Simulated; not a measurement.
# Calculations on C₂H₄S₂

Part 1: Relaxation

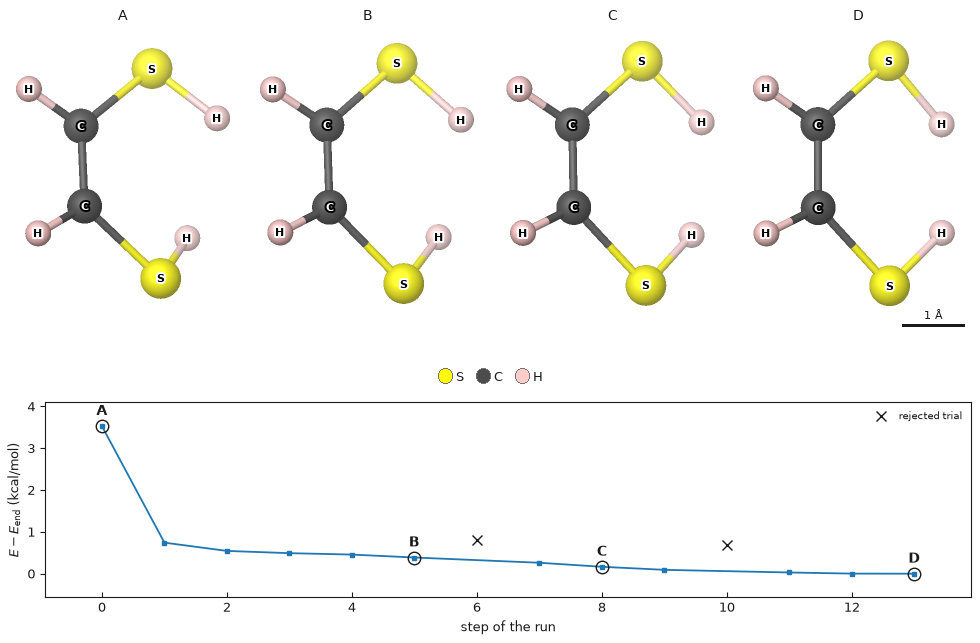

Frames of a relaxation of C₂H₄S₂, marked on the history of the run. Style: ball-and-stick. Shown at a tilt.

The run was meant to prepare an end point of a later path (torsion) calculation, from a guessed geometry; whether the relaxed structure still is that end point isn't judged here.

Theory: RKS PBE/STO-3G.

Input file:
```yaml
crystal:
  periodic: [false, false, false]
  atoms:
    - { symbol: S, position_ang: [-1.35985, 1.29075, -0.13782] }
    - { symbol: C, position_ang: [0.03154, 0.63289, 0.7062] }
    - { symbol: C, position_ang: [0.75803, -0.43002, 0.37471] }
    - { symbol: S, position_ang: [0.53281, -1.50556, -0.99259] }
    - { symbol: H, position_ang: [-1.0699, 0.77496, -1.33617] }
    - { symbol: H, position_ang: [0.2477, 1.18252, 1.60804] }
    - { symbol: H, position_ang: [1.62399, -0.70024, 0.9576] }
    - { symbol: H, position_ang: [-0.76432, -1.2453, -1.17997] }
basis:
  gaussian: { orbitals: STO-3G }
hamiltonian:
  xc: pbe
relax:
  f_tol: 0.015
  max_steps: 40
output:
  orbitals: {}
```

Run as
```bash
dft run input.yaml --threads 1 --pin off --max-ram 2048MiB --backend cpu --events-out ev --progress --plain --runs-dir out
```

Question: Describe the path.

Answer: The energy falls by 3.53 kcal/mol in 11 accepted moves (13 points after the start). The largest force component goes from 1.3 to 0.0061 eV/Å. The line search rejected the trial steps at points 6, 10 of the run, counted from 0. The largest moves after the best rigid fit, 0.48 Å, are those of H5 and H8. Largest moves by element: H 0.48 Å, S 0.17 Å, C 0.05 Å. Among the contacts that change: S1–H5 1.336 → 1.376 Å, C2–C3 1.329 → 1.360 Å, C2–H6 1.078 → 1.102 Å, C3–S4 1.754 → 1.775 Å. Among the angles between lasting bonds that change: S1–C2–C3 127.8° → 130.9°, C3–C2–H6 120.4° → 117.4°. Among other motions, groups turn about S1–C2 by about 20°, C3–S4 by about 20°. From step 0 to 5: H atoms move most (0.13 Å), energy −3.14 kcal/mol. From step 5 to 8: H atoms move most (0.19 Å), energy −0.22 kcal/mol. From step 8 to 13: H atoms move most (0.16 Å), energy −0.17 kcal/mol.

| step | E − E(0), kcal/mol | largest force component, eV/Å | note |
| --- | --- | --- | --- |
| 0 | 0.00 | 1.2609 |  |
| 1 | -2.79 | 0.2965 |  |
| 2 | -2.99 | 0.1120 |  |
| 3 | -3.04 | 0.0605 |  |
| 4 | -3.07 | 0.0267 |  |
| 5 | -3.14 | 0.0622 |  |
| 6 | -2.73 | 0.7744 | rejected |
| 7 | -3.27 | 0.0669 |  |
| 8 | -3.37 | 0.2207 |  |
| 9 | -3.44 | 0.2053 |  |
| 10 | -2.85 | 0.4163 | rejected |
| 11 | -3.50 | 0.0813 |  |
| 12 | -3.53 | 0.0033 |  |
| 13 | -3.53 | 0.0061 |  |

Limits of the set-up: STO-3G is a minimal basis, so the numbers are rough.

Part 2: Relaxation

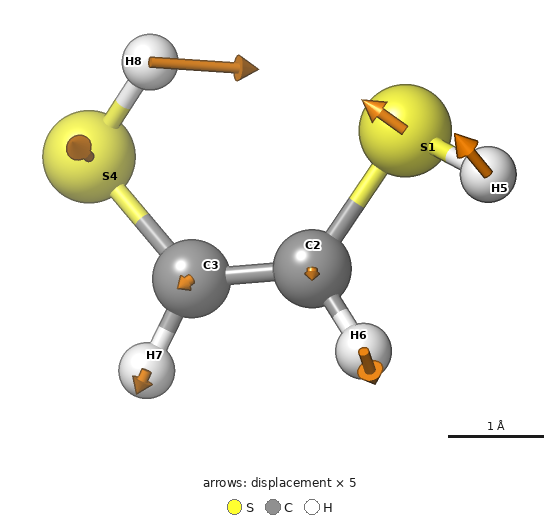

This is a relaxation of C2H4S2. The starting structure is drawn; orange arrows show the displacements, magnified 5 times. The two geometries are superimposed by the best rigid fit.

Style: ball-and-stick. Shown at a tilt.

The run was meant to prepare an end point of a later path (torsion) calculation, from a guessed geometry; whether the relaxed structure still is that end point isn't judged here.

These are results of an electronic-structure code, RKS PBE/STO-3G, not measurements.

The input:
```yaml
crystal:
  periodic: [false, false, false]
  atoms:
    - { symbol: S, position_ang: [-1.35985, 1.29075, -0.13782] }
    - { symbol: C, position_ang: [0.03154, 0.63289, 0.7062] }
    - { symbol: C, position_ang: [0.59685, 1.08503, 1.8213] }
    - { symbol: S, position_ang: [0.1358, 2.48504, 2.77231] }
    - { symbol: H, position_ang: [-1.0699, 0.77496, -1.33617] }
    - { symbol: H, position_ang: [0.44792, -0.21581, 0.18806] }
    - { symbol: H, position_ang: [1.424, 0.55473, 2.26545] }
    - { symbol: H, position_ang: [-0.4946, 3.13613, 1.79044] }
basis:
  gaussian: { orbitals: STO-3G }
hamiltonian:
  xc: pbe
relax:
  f_tol: 0.015
  max_steps: 40
```

Launched with:
```bash
dft run input.yaml --threads 1 --pin off --max-ram 2048MiB --backend cpu --events-out ev --progress --plain --runs-dir out
```

> What happened in the run?

Over 9 accepted moves (10 points after the start) the energy falls by 18.0 kJ/mol. Largest force component: 1.4 eV/Å at the start, 0.014 eV/Å at the end. The line search rejected the trial step at point 7 of the run, counted from 0. H8 moves most after the best rigid fit: 0.25 Å. Largest moves by element: H 0.25 Å, S 0.12 Å, C 0.04 Å. Near-neighbour distances that change, for instance: S4–H8 1.336 → 1.378 Å, S1–H5 1.336 → 1.372 Å, S1–C2 1.755 → 1.784 Å, C2–C3 1.329 → 1.359 Å. Bond angles that change, for instance: S1–C2–H6 111.7° → 116.9°, S1–C2–C3 127.8° → 123.5°, C3–S4–H8 96.6° → 92.7°. The run took of the order of 19 core-seconds on a shared host.

Limits of the set-up: STO-3G is a minimal basis, so the numbers are rough.

Part 3: Path

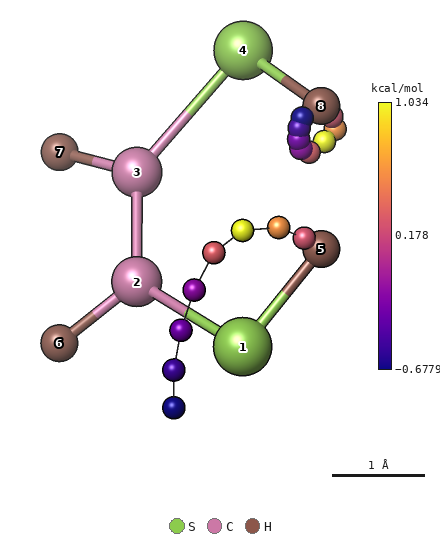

A nudged-elastic-band calculation for C2H4S2. Images are numbered from 0 (start) to 8 (end). The start is drawn whole; smaller spheres mark the moving atoms (H) in the later images, joined by lines and coloured by the energy of the image relative to the start. The picture is a ball-and-stick view, seen at a tilt.

The calculation used RKS PBE/STO-3G. Run with 7 movable images; climbing image; force threshold 0.05 eV/Å; iteration limit 60; starting path through a guess of the saddle point.

Question: What moves, how far, and at what cost in energy?

Answer: The motion is a rotation about the S1–C2 bond by about 155°. No bond forms or breaks between the ends. Bond angles that change up to the highest image, for instance: S1–C2–C3 130.9° → 124.7°, C2–C3–S4 130.9° → 125.6°. The energy climbs by 1.03 kcal/mol to image 3 and then falls by 1.71 kcal/mol, so the end point sits at −0.68 kcal/mol. The band is converged.

Limits of the set-up: STO-3G is a minimal basis, so the numbers are rough.

The run took about 120 core-seconds on a shared host.
